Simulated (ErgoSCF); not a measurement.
**B2H3F (SMILES BBF): levels of theory compared**

Aim: a comparison of 6 runs (HF/STO-3G, HF/3-21G, HF/6-31++G, HF/def2-SVP, PBE0/def2-SVP, PBE0/6-311+G**) of B2H3F. 

Program for the calculation: ErgoSCF 3.8.

2 further runs of the same task are left out: 2 set aside as unsound or not needed.

### Step 1. The system as given

B2H3F has 6 atoms, charge 0, and is taken as a singlet. SMILES: `BBF`. Geometry: relaxed at GFN2-xTB.

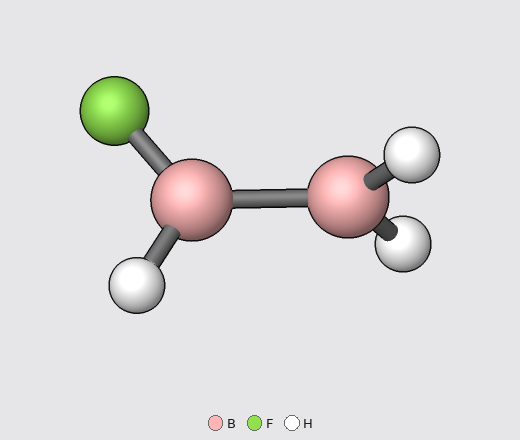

The structure, seen from a chosen angle (boron pink, fluorine green, hydrogen white).

### Step 2. The energy at HF/STO-3G (run 1)

geom.xyz reads:

```xyz
6

B     -0.413660     0.221630    -0.705800
B      0.391120    -0.204090     0.667500
F      1.301090     0.535740     1.281480
H     -0.029680    -0.070400    -1.772590
H     -1.451770     0.762490    -0.678150
H      0.202900    -1.245380     1.207570
```

input.ego reads:

```
set_nthreads(1)
molecule "geom.xyz"
scf.output_mulliken_pop = 1
basis = "STO-3G"
scf.max_number_of_iterations = 120
scf.use_diagonalization = 1
tmpdir = "."
run "HF"
```

The basis set STO-3G is read from a file made from the Basis Set Exchange's data (not shown).

Run with:

```sh
$ ergo input.ego
```

Log:

```text
[...]
INSC SCF_general constructor, number of basis functions: 18
[...]
INSC Energy   1 =       -114.10003461233
[...]
INDE E_LUMO =          0.23204344679
[...]
INSC Energy  16 =       -148.53347632196  ( diff     -0.000000000026603 )
[...]
RESC CONVERGED after  16 iterations.
RESC FINAL ENERGY:       -148.53347632196
[...]
INSC SCF: dipole_moment_x [atomic units] =      -0.08235343
INSC SCF: dipole_moment_y [atomic units] =      -0.00197787
INSC SCF: dipole_moment_z [atomic units] =      -0.10010981
[...]
```

Run time: 1.9 s. Hardware: 1 thread of Arm Neoverse N1, shared host.

### Step 3. A single-point energy at HF/3-21G (run 2)

job.ego reads:

```
set_nthreads("env")
scf.use_diagonalization = 1
charge = 0
basis = "3-21G"
scf.output_mulliken_pop = 1
tmpdir = "."
scf.max_number_of_iterations = 120
molecule_inline Angstrom
B     -0.413660     0.221630    -0.705800
B      0.391120    -0.204090     0.667500
F      1.301090     0.535740     1.281480
H     -0.029680    -0.070400    -1.772590
H     -1.451770     0.762490    -0.678150
H      0.202900    -1.245380     1.207570
EOF
run "HF"
```

The basis set 3-21G is read from a file made from the Basis Set Exchange's data (not shown).

Run with:

```sh
$ ergo job.ego
```

Log:

```text
[...]
INSC SCF_general constructor, number of basis functions: 33
[...]
INSC Energy   1 =        -85.12968115769
[...]
INDE E_LUMO =          0.06477027870
[...]
INSC Energy  17 =       -149.74040190714  ( diff     -0.000000000001137 )
[...]
RESC CONVERGED after  17 iterations.
RESC FINAL ENERGY:       -149.74040190714
[...]
INSC SCF: dipole_moment_x [atomic units] =      -0.31366468
INSC SCF: dipole_moment_y [atomic units] =      -0.14183257
INSC SCF: dipole_moment_z [atomic units] =      -0.29323828
[...]
```

Run time: 2.3 s. Hardware: 1 thread of Arm Neoverse N1, shared host.

Run 3 isn't shown in full; the table further down has it.

### Step 4. The energy at HF/def2-SVP (run 4)

molecule.xyz reads:

```xyz
6
B2FH3
B     -0.413660     0.221630    -0.705800
B      0.391120    -0.204090     0.667500
F      1.301090     0.535740     1.281480
H     -0.029680    -0.070400    -1.772590
H     -1.451770     0.762490    -0.678150
H      0.202900    -1.245380     1.207570
```

input.ego reads:

```
# B2FH3
set_nthreads(1)
molecule "molecule.xyz"
scf.use_diagonalization = 1
spin_polarization = 0
scf.max_number_of_iterations = 120
scf.output_mulliken_pop = 1
basis = "def2-SVP"
tmpdir = "."
run "HF"
```

The basis set def2-SVP is read from a file made from the Basis Set Exchange's data (not shown).

Run with:

```sh
$ ergo input.ego
```

Log:

```text
[...]
INSC SCF_general constructor, number of basis functions: 57
[...]
INSC Energy   1 =        -51.75794821698
[...]
INDE E_LUMO =          0.05998566971
[...]
INSC Energy  18 =       -150.43839187118  ( diff     -0.000000000000426 )
[...]
RESC CONVERGED after  18 iterations.
RESC FINAL ENERGY:       -150.43839187118
[...]
INSC SCF: dipole_moment_x [atomic units] =      -0.30035062
INSC SCF: dipole_moment_y [atomic units] =      -0.14230387
INSC SCF: dipole_moment_z [atomic units] =      -0.27577396
[...]
```

Run time: 15 s. Hardware: 1 thread of Arm Neoverse N1, shared host.

Run 5 isn't shown in full; the table further down has it.

### Step 5. The energy at PBE0/6-311+G(d,p) (run 6)

geom.xyz, as its differences from that of step 2:

```diff
@@ -1,3 +1,3 @@
 6
-
+B2FH3
 B     -0.413660     0.221630    -0.705800
```

ergo.in reads:

```
set_nthreads(1)
molecule "geom.xyz"
tmpdir = "."
XC.radint = 1e-11
XC.angint = 41
XC.sparse_mode = 0
charge = 0
scf.max_number_of_iterations = 120
basis = "6-311+G**"
scf.output_mulliken_pop = 1
scf.use_diagonalization = 1
run "PBE0"
```

The basis set 6-311+G** is read from a file made from the Basis Set Exchange's data (not shown).

Run with:

```sh
$ ergo ergo.in
```

Log:

```text
[...]
INDF Weighted mixed functional:
[...]
INSC Energy   1 =        -60.82915067432
[...]
INDE E_LUMO =         -0.08249703267
[...]
INSC Energy  23 =       -151.20422271225  ( diff     -0.000000000000682 )
[...]
RESC CONVERGED after  23 iterations.
RESC FINAL ENERGY:       -151.20422271225
[...]
INSC SCF: dipole_moment_x [atomic units] =      -0.27560253
INSC SCF: dipole_moment_y [atomic units] =      -0.12534546
INSC SCF: dipole_moment_z [atomic units] =      -0.25829094
[...]
```

Run time: 62 s. Hardware: 1 thread of Arm Neoverse N1, shared host.

### Step 6. The series

| run | level | iteration cap | integration grid | energy (Eh) | dipole moment (D) | wall time |
| --- | --- | --- | --- | --- | --- | --- |
| 1 | HF/STO-3G | 120 | – | -148.533476 | 0.33 | 1.9 s |
| 2 | HF/3-21G | 120 | – | -149.740402 | 1.15 | 2.3 s |
| 3 | HF/6-31++G | 100 | – | -150.514291 | 1.65 | 7.2 s |
| 4 | HF/def2-SVP | 120 | – | -150.438392 | 1.10 | 15 s |
| 5 | PBE0/def2-SVP | 120 | Turbo | -151.044963 | 0.83 | 17 s |
| 6 | PBE0/6-311+G** | 120 | Turbo | -151.204223 | 1.01 | 62 s |

### Step 7. What came out

| quantity | value |
| --- | --- |
| run 6: total energy | -151.20422 Eh |
| run 6: dipole moment | 1.01 D |

In words: The dipole moment (its size) runs from 0.33 D (HF/STO-3G) to 1.65 D (HF/6-31++G). In run 1 the basis is minimal, so the values are rough. All runs together took 1.8 min, the longest 62 s.
